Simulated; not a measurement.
# Relaxing random alloy of the zinc-blende GaP-GaAs line, x = 0.375 (64 atoms)

How does random alloy of the zinc-blende GaP-GaAs line, x = 0.375 (64 atoms) relax, and what do bonds, charges and levels look like afterwards?

Calculated with an electronic-structure code; Kohn-Sham DFT, PBE, PAW (set soft_2), plane waves.

### 1. Set-up

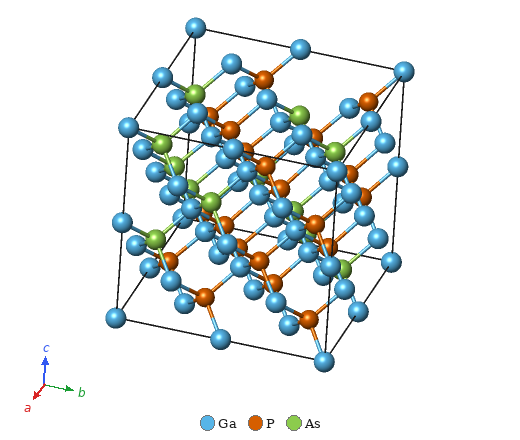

Start, viewed from a free direction; gallium blue, phosphorus orange, arsenic green. Bonds to atoms that aren't drawn are left out. Some periodic images of atoms are drawn too.

The cell holds 64 atoms: 32 Ga, 20 P and 12 As. Cell: a = 11.200 Å, b = 11.200 Å, c = 11.200 Å, α = 90.0°, β = 90.0°, γ = 90.0°. It derives from GaP (zinc-blende GaP-GaAs) and GaAs, repeated 2×2×2. Zinc-blende GaP-GaAs: 64 atoms, 12 of 32 P sites given to As at random, cell and internal coordinates interpolated linearly between the end members (Vegard's rule); not relaxed, displaced by a Gaussian of 0.02 Å. Lattice constants are starting values near those of PBE.

Limits known from the start: The host structure and its lattice constant were typed by rule, without a check against the phase diagram. Only the Γ point is sampled in the main run, in a cell whose shortest periodic width is 11 Å.

### 2. Single point at the start

A single point comes first, to see the forces before anything moves.

input.yaml

```yaml
crystal:
  lattice:
    - [11.2, 0.0, 0.0]
    - [0.0, 11.2, 0.0]
    - [0.0, 0.0, 11.2]
  atoms:
    - { symbol: Ga, position: [0.0029, 0.99891, 0.99906] }
    - { symbol: P, position: [0.12308, 0.12655, 0.12089] }
    - { symbol: Ga, position: [0.00312, 0.24864, 0.25057] }
    - { symbol: As, position: [0.12455, 0.37761, 0.37132] }
    - { symbol: Ga, position: [0.24942, 0.99931, 0.25202] }
    - { symbol: As, position: [0.37304, 0.12469, 0.37343] }
    - { symbol: Ga, position: [0.25008, 0.25104, 0.99803] }
    - { symbol: P, position: [0.37704, 0.37661, 0.1259] }
    - { symbol: Ga, position: [0.00161, 0.99878, 0.49978] }
    - { symbol: P, position: [0.12333, 0.12452, 0.62595] }
    - { symbol: Ga, position: [0.99876, 0.24929, 0.74877] }
    - { symbol: P, position: [0.12349, 0.3738, 0.87498] }
    - { symbol: Ga, position: [0.248, 0.00042, 0.75296] }
    - { symbol: As, position: [0.37633, 0.12466, 0.87341] }
    - { symbol: Ga, position: [0.24867, 0.25302, 0.50009] }
    - { symbol: P, position: [0.37386, 0.37534, 0.62875] }
    - { symbol: Ga, position: [0.00021, 0.5011, 0.00054] }
    - { symbol: As, position: [0.12437, 0.62296, 0.12438] }
    - { symbol: Ga, position: [0.99963, 0.75105, 0.2515] }
    - { symbol: P, position: [0.12666, 0.87551, 0.37658] }
    - { symbol: Ga, position: [0.24865, 0.50224, 0.25092] }
    - { symbol: As, position: [0.37447, 0.62587, 0.37487] }
    - { symbol: Ga, position: [0.25202, 0.75271, 0.0039] }
    - { symbol: As, position: [0.37251, 0.87242, 0.1241] }
    - { symbol: Ga, position: [0.00029, 0.50156, 0.50056] }
    - { symbol: P, position: [0.12139, 0.62445, 0.62648] }
    - { symbol: Ga, position: [0.00041, 0.75136, 0.7496] }
    - { symbol: P, position: [0.12464, 0.87533, 0.87573] }
    - { symbol: Ga, position: [0.25035, 0.50021, 0.7488] }
    - { symbol: As, position: [0.37567, 0.62522, 0.87702] }
    - { symbol: Ga, position: [0.25214, 0.75033, 0.49933] }
    - { symbol: P, position: [0.37386, 0.87576, 0.62514] }
    - { symbol: Ga, position: [0.49939, 8.0e-05, 0.99889] }
    - { symbol: P, position: [0.62625, 0.1242, 0.12719] }
    - { symbol: Ga, position: [0.50072, 0.25106, 0.24804] }
    - { symbol: P, position: [0.6253, 0.37632, 0.3733] }
    - { symbol: Ga, position: [0.74952, 6.0e-05, 0.24755] }
    - { symbol: As, position: [0.87556, 0.12651, 0.37347] }
    - { symbol: Ga, position: [0.75063, 0.24766, 0.99993] }
    - { symbol: P, position: [0.87211, 0.377, 0.12573] }
    - { symbol: Ga, position: [0.49996, 0.99862, 0.50227] }
    - { symbol: As, position: [0.62851, 0.12168, 0.62721] }
    - { symbol: Ga, position: [0.50291, 0.2506, 0.74786] }
    - { symbol: P, position: [0.62654, 0.37468, 0.87392] }
    - { symbol: Ga, position: [0.7478, 0.00098, 0.75142] }
    - { symbol: As, position: [0.87389, 0.12593, 0.87296] }
    - { symbol: Ga, position: [0.75143, 0.25008, 0.49967] }
    - { symbol: As, position: [0.87482, 0.37655, 0.62634] }
    - { symbol: Ga, position: [0.50095, 0.50025, 0.00014] }
    - { symbol: P, position: [0.6261, 0.62542, 0.12622] }
    - { symbol: Ga, position: [0.49945, 0.74565, 0.25186] }
    - { symbol: P, position: [0.62891, 0.87579, 0.37482] }
    - { symbol: Ga, position: [0.74976, 0.49979, 0.25003] }
    - { symbol: P, position: [0.873, 0.62408, 0.37322] }
    - { symbol: Ga, position: [0.75044, 0.74947, 0.00088] }
    - { symbol: P, position: [0.87469, 0.87676, 0.12538] }
    - { symbol: Ga, position: [0.50391, 0.49661, 0.49884] }
    - { symbol: P, position: [0.62661, 0.62951, 0.62456] }
    - { symbol: Ga, position: [0.50008, 0.7496, 0.75238] }
    - { symbol: As, position: [0.62449, 0.87621, 0.87443] }
    - { symbol: Ga, position: [0.74773, 0.50056, 0.7509] }
    - { symbol: P, position: [0.87731, 0.6248, 0.8739] }
    - { symbol: Ga, position: [0.751, 0.75043, 0.5005] }
    - { symbol: P, position: [0.87487, 0.87707, 0.62566] }
kpoints:
  mp_grid: { grid: [1, 1, 1] }
hamiltonian:
  xc: pbe
scf:
  occupations: { method: fermi_dirac, width: 0.025 }
output:
  forces: true
```

Command:

```sh
$ dft run input.yaml --threads 4 --pin off --max-ram 8192MiB --backend cpu --events-out ev --progress --plain --runs-dir out
```

Numbers of over 12 decimals in the logs are rounded to 6 here.

Output:

```text
Engine: dft, aarch64-unknown-linux-gnu
Pseudopotentials: kind: paw
Pseudopotential: Ga, paw, valence charge 13, recommended cutoff 420 eV (normal), Ga.paw
Pseudopotential: P, paw, valence charge 5, recommended cutoff 420 eV (normal), P.paw
Pseudopotential: As, paw, valence charge 15, recommended cutoff 420 eV (normal), As.paw
Functional definition: PBE
  parameter kappa = 0.804
  parameter beta = 0.066725
  exchange = pbe_x(kappa = kappa, mu = beta*pi^2/3)
  correlation = pbe_c(beta = beta)
Crystal: 64 atoms, lattice volume = 1404.928 Å³
Basis set: ecut = 420 eV, 27609 PW (Γ), exchange–correlation on 150×150×150 points (8 copies of the dense FFT grid, shifted against one another)
Bands: 412, of which v1, the nominal top of the filled ones, is band 348 counted from 1 (347 counted from 0)
Symmetry: 1 space group operations
Space group: P1 (ITA 1), of the structure as read, at distance tolerance 1.1e-4 Å
k-points: 1
Non-local potential: Ga, projectors of the file, l = 0: 2, l = 1: 2, l = 2: 3, l = 3: 1
Non-local potential: P, projectors of the file, l = 0: 2, l = 1: 2, l = 2: 2
Non-local potential: As, projectors of the file, l = 0: 2, l = 1: 2, l = 2: 3, l = 3: 1
PAW form: soft (Blöchl's): semilocal exchange-correlation on the pseudo side does not see the compensation charge
PAW one-centre angular grid: Ga, 590 points (default); XC on 64 Gauss nodes
PAW one-centre angular grid: P, 110 points (default); XC on 64 Gauss nodes
PAW one-centre angular grid: As, 590 points (default); XC on 64 Gauss nodes
Initial density: superposition of atomic densities (neutral atoms: chi_scale 0, normalization atom), corrected by the library's trained network
Initial wavefunctions: pseudopotential atomic-orbital guess
Functional: x = pbe(κ = 0.804, μ = 0.219515), c = pbe(β = 0.066725)
SCF iter   1: F=—  HF=-194462.790492 eV  |F-HF|=—  |Δ(HF+E_count)|=         —  Δρ=1.78e-3  dr2=3.17e-2  ethr=1.77e-3  ⟨swp⟩=7.0  Hψ=1533  notcnv=0  defer=17
preconditioner: auto → Resta (q_TF=auto, 2.427 Å⁻¹)  ε∞=4.0  [insulator: Δε(μ)=0.973 eV  Ē_g=13.796 eV  σ=0.025 eV  W_gap=1.00  n_scr=340 (ndim 8)  ℏωp=23.8 eV  f_vac=0.042  D(μ)=0.00/eV (n_scr^D=0)  ε∞_Penn≈4.0]
SCF iter   2: F=—  HF=-194462.736407 eV  |F-HF|=—  |Δ(HF+E_count)|=   5.41e-2  Δρ=7.07e-4  dr2=7.88e-3  ethr=4.56e-6  ⟨swp⟩=3.0  Hψ=880  notcnv=0  defer=52
SCF iter   3: F=—  HF=-194462.736763 eV  |F-HF|=—  |Δ(HF+E_count)|=   3.57e-4  Δρ=4.68e-4  dr2=1.61e-3  ethr=1.13e-6  ⟨swp⟩=2.0  Hψ=706  notcnv=0  defer=43
automatic band count: iteration 3 solves 403 bands in place of 412: the levels show a gap, and the empty bands left out lie too high to hold charge; the band table lists the bands solved (type scf.n_extra_bands for more)
SCF iter   4: F=—  HF=-194462.735713 eV  |F-HF|=—  |Δ(HF+E_count)|=   1.05e-3  Δρ=1.47e-4  dr2=2.40e-4  ethr=2.31e-7  ⟨swp⟩=2.0  Hψ=641  notcnv=0  defer=43
SCF iter   5: F=—  HF=-194462.735756 eV  |F-HF|=—  |Δ(HF+E_count)|=   4.29e-5  Δρ=3.70e-5  dr2=2.03e-5  ethr=3.44e-8  ⟨swp⟩=2.0  Hψ=701  notcnv=0  defer=43
SCF iter   6: F=—  HF=-194462.735018 eV  |F-HF|=—  |Δ(HF+E_count)|=   7.38e-4  Δρ=2.39e-5  dr2=5.87e-6  ethr=2.91e-9  ⟨swp⟩=3.0  Hψ=704  notcnv=0  defer=43
SCF iter   7: F=—  HF=-194462.735019 eV  |F-HF|=—  |Δ(HF+E_count)|=   1.44e-6  Δρ=8.07e-6  dr2=6.89e-7  ethr=8.43e-10  ⟨swp⟩=2.0  Hψ=701  notcnv=0  defer=43
SCF iter   8: F=-194462.735020 eV  HF=-194462.735020 eV  |F-HF|=1.51e-8  |Δ(HF+E_count)|=   1.01e-6  Δρ=1.54e-6  dr2=6.76e-8  ethr=1.44e-11  ⟨swp⟩=3.0  Hψ=1527  notcnv=0
SCF 1 converged in 8 iterations: F = -194462.735020 eV  dr2 = 6.76e-8
  greatest PAW one-centre occupation: 0.999 electrons in one spin orbital (limit 2), on the As atom at site 23 (counted from 0), in its partial waves of l = 2
SCF converged after 8 iterations
Free energy (F): -194462.735020 eV
Harris-Foulkes:  -194462.735020 eV  (|F-HF|=1.51e-8)
Internal energy: -194462.735020 eV  (E = F + TS)
E sigma→0 (E₀):  -194462.735020 eV
Entropy (-TS):   -0.000000 eV (-0.000 meV/atom)
Fermi energy:    7.595750 eV
--- Per-component energies (eV) ---
  E_band       = -5228.953745
  E_kinetic    = 6337.096761
  E_local      = -97338.510279  (includes V_loc(G=0)·N_el)
  E_nonlocal   = 6238.448435
  E_hartree    = 47059.892971
  E_xc         = -4376.825658
  E_vxc        = -4004.472294  (∫ρ·V_xc dr)
  E_paw        = -97084.713044  (= ΣΔE_a)
  E_vpaw       = -10581.256266  (= ΣTr[D̂ρ^β])
  E_aug_tail   = -0.003429  (compensation charges beyond the density's cutoff)
  E_ewald      = -55298.120777
  E_smearing   = -0.000000  (= −TS)
  E_closure    = -0.000000  (closes the sum)
  Σ components = -194462.735020   (vs F -194462.735020, Δ=0.00e0)
--- Forces (eV/Å), atoms counted from 1 ---
  atom   1  Ga    -0.14308231    -0.12775974     0.25462427
  atom   2  P      0.36336803    -0.17496484     0.37665666
  atom   3  Ga    -0.38206509     0.16606552    -1.03747251
  atom   4  As     0.03545934    -0.10836273     0.51449286
  atom   5  Ga    -0.83068473     0.06167458    -0.44897388
  atom   6  As     0.35493551     0.21437544     0.34372804
  atom   7  Ga    -0.19693714     0.36015906     0.41009438
  atom   8  P     -0.24143800    -0.04551606    -0.13294820
  atom   9  Ga     0.11144995    -0.14004765     0.34609713
  atom  10  P      0.19956608     0.08112894    -0.09479073
  atom  11  Ga     0.76580094     0.08413981     0.05484215
  atom  12  P      0.09421121     0.15909785    -0.10242658
  atom  13  Ga    -0.28248663    -0.34968552    -0.62309611
  atom  14  As    -0.01944677     0.28192288     0.07999124
[...]
atom  63  Ga     0.17229696     0.10790209    -0.11716880
  atom  64  P      0.04349852    -0.14762389    -0.00603482
  max |Σ_I F_I| component: 7.09e-6 eV/Å
```

Run time: 13 s. Hardware: 4 threads of Arm Neoverse V2, shared host; peak memory 1.8 GiB; 51 s of CPU time.

Reading the cycles: dr2 is the Hartree energy of the density residual (eV), the measure of convergence; HF is the Harris–Foulkes estimate of the energy, which meets the free energy F at convergence.

Numbers from this run:

```yaml
free_energy: -194462.7350 eV
free_energy_per_atom: -3038.4802 eV/atom
scf_cycles: 8
r_m_s_force_component: 0.3538 eV/Å
longest_force: 1.264 eV/Å
fermi_energy: 7.596 eV
```

The r.m.s. force component of 0.35 eV/Å sets the starting point.

Length of the force by element:

```csv
element,coordination,atoms,mean length of the force (eV/Å),spread,least,most
As,all,12,0.513,0.245,0.202,1.07
Ga,all,32,0.678,0.285,0.130,1.26
P,all,20,0.352,0.135,0.154,0.596
```

### 3. Cell and atoms relaxed

Cell and atoms are freed together, to release stress as well as forces.

Changes to input.yaml since step 2:

```diff
@@ -15 +15,5 @@
   forces: true
+relax:
+  f_tol: 0.04
+  max_steps: 150
+  cell: {}
```

Output:

```text
[...]
Crystal: 64 atoms, lattice volume = 1404.928 Å³
Basis set: ecut = 420 eV, 27609 PW (Γ), exchange–correlation on 150×150×150 points (8 copies of the dense FFT grid, shifted against one another)
Bands: 418, of which v1, the nominal top of the filled ones, is band 348 counted from 1 (347 counted from 0)
Symmetry: 1 space group operations
[...]
k-points: 1
[...]
SCF iter   1: F=—  HF=-194462.790072 eV  |F-HF|=—  |Δ(HF+E_count)|=         —  Δρ=1.79e-3  dr2=3.19e-2  ethr=1.77e-3  ⟨swp⟩=8.0  Hψ=1823  notcnv=0  defer=6
[...]
SCF iter   8: F=-194462.735020 eV  HF=-194462.735020 eV  |F-HF|=3.96e-8  |Δ(HF+E_count)|=   9.46e-7  Δρ=1.85e-6  dr2=6.97e-8  ethr=1.44e-11  ⟨swp⟩=4.0  Hψ=1573  notcnv=0
SCF 1 converged in 8 iterations: F = -194462.735020 eV  dr2 = 6.97e-8
[...]
relax step   1: F+E_penalty+E_count = -194462.73502022 eV  Δ(F+E_penalty+E_count) = +0.000e0 eV  max|allowed force component| = 1.037e0 eV/Å  Δτ_max = 0.0000 Å  P = +0.229 GPa  Ω = 1404.928 Å³  (8 SCF iters, dr2 threshold 1.00e-7 eV, accepted)
[...]
relax step   2: F+E_penalty+E_count = -194463.68683553 eV  Δ(F+E_penalty+E_count) = -9.518e-1 eV  max|allowed force component| = 3.232e-1 eV/Å  Δτ_max = 0.0897 Å  P = -0.066 GPa  Ω = 1406.302 Å³  energy of the carried Pulay correction = -2.827e-4 eV  (7 SCF iters, dr2 threshold 6.40e-6 eV, accepted)
[...]
relax step   3: F+E_penalty+E_count = -194463.74037249 eV  Δ(F+E_penalty+E_count) = -5.354e-2 eV  max|allowed force component| = 1.484e-2 eV/Å  Δτ_max = 0.0394 Å  P = -0.031 GPa  Ω = 1405.526 Å³  energy of the carried Pulay correction = -1.231e-4 eV  (5 SCF iters, dr2 threshold 6.40e-6 eV, accepted)
[...]
relax step   4: F+E_penalty+E_count = -194463.74089113 eV  Δ(F+E_penalty+E_count) = -5.186e-4 eV  max|allowed force component| = 2.005e-3 eV/Å  Δτ_max = 0.0032 Å  P = -0.004 GPa  Ω = 1405.003 Å³  energy of the carried Pulay correction = -1.546e-5 eV  (7 SCF iters, dr2 threshold 1.05e-8 eV, accepted)
[...]
relax step   5: F+E_penalty+E_count = -194463.74089121 eV  Δ(F+E_penalty+E_count) = -7.771e-8 eV  max|allowed force component| = 2.005e-3 eV/Å  Δτ_max = 0.0000 Å  P = -0.003 GPa  Ω = 1405.003 Å³  stress off target by 3.88e-3 GPa  SCF on the basis re-selected at this cell (its energy is not comparable with the rows above)  (4 SCF iters)
basis re-selected at this cell: Δ(F+E_penalty+E_count) = -7.771e-8 eV, ΔP = +0.000 GPa vs the last step (what re-selecting the basis moved, of the pressure what is left beyond the Pulay correction that the steps carried, after the strain that the cell walked since its last selection, [...]
SCF converged after 4 iterations
Free energy (F): -194463.740891 eV
[...]
Internal energy: -194463.740891 eV  (E = F + TS)
E sigma→0 (E₀):  -194463.740891 eV
Entropy (-TS):   -0.000000 eV (-0.000 meV/atom)
Fermi energy:    7.596631 eV
[...]
--- Forces (eV/Å), atoms counted from 1 ---
  atom   1  Ga    -0.00005265    -0.00036765    -0.00090437
  atom   2  P      0.00031017    -0.00027329     0.00064466
  atom   3  Ga    -0.00020218     0.00077224    -0.00033349
  atom   4  As    -0.00061265     0.00048254    -0.00055623
  atom   5  Ga     0.00035244     0.00017741    -0.00045469
  atom   6  As     0.00003028     0.00095252     0.00072248
  atom   7  Ga    -0.00018778    -0.00042215     0.00081845
  atom   8  P     -0.00002561    -0.00130242    -0.00148478
  atom   9  Ga    -0.00034700     0.00001594     0.00028797
  atom  10  P      0.00109778     0.00027487    -0.00035495
  atom  11  Ga    -0.00028173    -0.00058951     0.00062594
  atom  12  P      0.00011637     0.00142835    -0.00062506
  atom  13  Ga    -0.00033998    -0.00079787     0.00009926
  atom  14  As    -0.00177495    -0.00009888    -0.00026963
[...]
atom  63  Ga     0.00064364     0.00098375    -0.00052180
  atom  64  P     -0.00010660     0.00055681    -0.00075355
  max |Σ_I F_I| component: 1.57e-6 eV/Å
--- Stress (GPa, compression-positive) ---
       -0.003681      -0.000198      -0.000360
       -0.000198      -0.002922       0.000846
       -0.000360       0.000846      -0.002923
  P = ⅓ Tr σ = -0.0032 GPa (-0.032 kbar)
--- Relaxed structure (4 steps of the walk, 4 accepted, 1 SCFs on fresh bases) ---
  F+E_penalty+E_count = -194463.74089121 eV   max|allowed force component| = 2.005e-3 eV/Å   (the final SCF, on the basis selected at the relaxed cell)
  cell:  # Å, volume = 1405.0031 Å³
    - [11.200331, -0.000846436, 0.000491872]
    - [-0.000846436, 11.200209, 0.000356012]
    - [0.000491872, 0.000356012, 11.200058]
  atoms:
    - { symbol: Ga, position: [0.0024735, 0.996686, 1.003024] }
    - { symbol: P, position: [0.123920, 0.125218, 0.123979] }
    - { symbol: Ga, position: [-0.00106458, 0.250174, 0.243371] }
    - { symbol: As, position: [0.124945, 0.375294, 0.375182] }
[...]
- { symbol: P, position: [0.877093, 0.872054, 0.624122] }
```

It took 63 s on 4 threads; peak memory 1.9 GiB; 4.1 min of CPU time.

The steps of the relaxation:

```csv
step,energy less that of the first step (eV),largest force component (eV/Å),pressure (GPa),volume (Å³)
1,0.0000,1.0375,0.23,1404.93
2,-0.9518,0.3232,-0.07,1406.30
3,-1.0054,0.0148,-0.03,1405.53
4,-1.0059,0.0020,0.00,1405.00
5*,-1.0059,0.0020,0.00,1405.00
```

Relaxation steps marked * repeat the geometry before them on a plane-wave basis chosen anew for their cell, so energy and pressure can jump there.

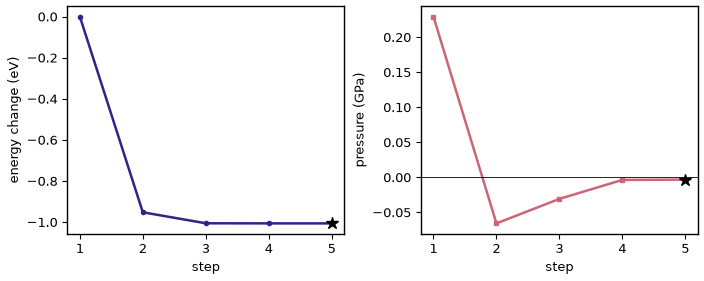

Energy and pressure along the relaxation. Stars mark steps on a basis chosen anew.

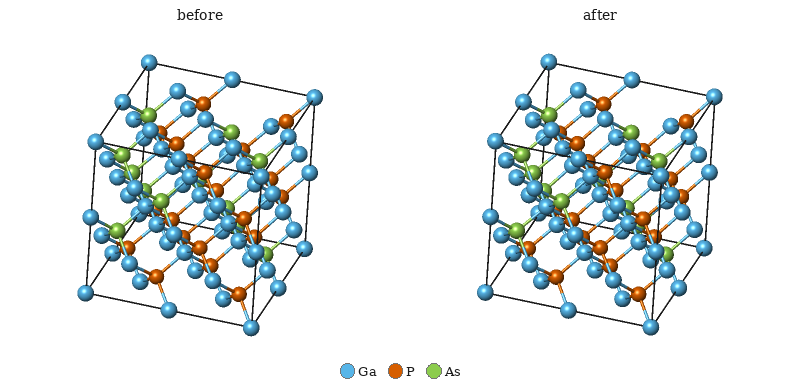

The structure before and after the relaxation, drawn at the same scale. Bonds to atoms that aren't drawn are left out.

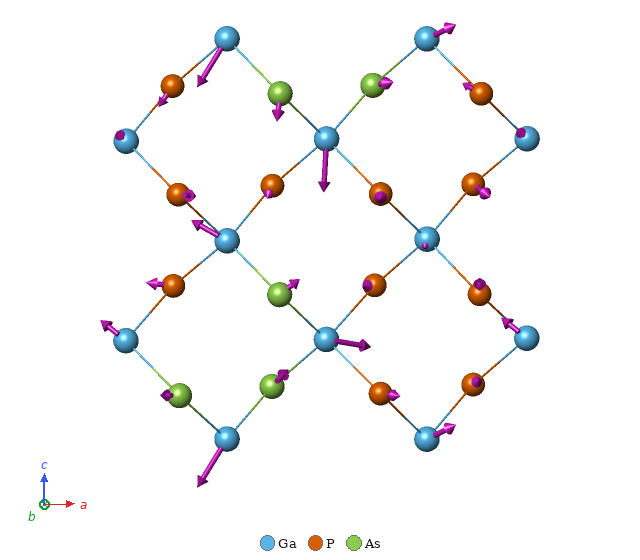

Displacements in the relaxation, exaggerated, measured against the changing cell; the longest in the cell stands for 0.11 Å. Drawn is a slice 5 Å thick, seen along the normal of the ac plane.

```csv
cell as run,before,after,change
a (Å),11.200,11.200,+0.0 %
b (Å),11.200,11.200,+0.0 %
c (Å),11.200,11.200,+0.0 %
volume (Å³/atom),21.95,21.95,+0.0 %
```

The atoms that moved most (Å, as changes of fractional coordinates times the final cell):

```csv
atom,dx,dy,dz,length
Ga23,-0.056,0.004,-0.092,0.108
Ga45,0.080,-0.044,-0.053,0.106
Ga59,-0.006,-0.002,-0.100,0.101
Ga3,-0.047,0.017,-0.081,0.095
Ga51,0.085,0.037,-0.018,0.095
Ga21,0.065,-0.050,-0.046,0.094
Ga43,-0.033,0.072,0.039,0.088
Ga15,0.025,-0.039,0.073,0.086
```

The relaxation changed the energy by -15.7 meV/atom, and atoms moved by 0.059 Å r.m.s., 0.11 Å at most.

(Continued in part 2 of 3.)

[Logs are printed without paths, hosts, clocks, repeated set-up lines and the standing remarks that a program may print on its own settings, such as how far it seeks lower states.]

[Hosts, paths, dates, database ids (printed as entryN), source tags and the programs' standing remarks are cut or masked in the printed files.]
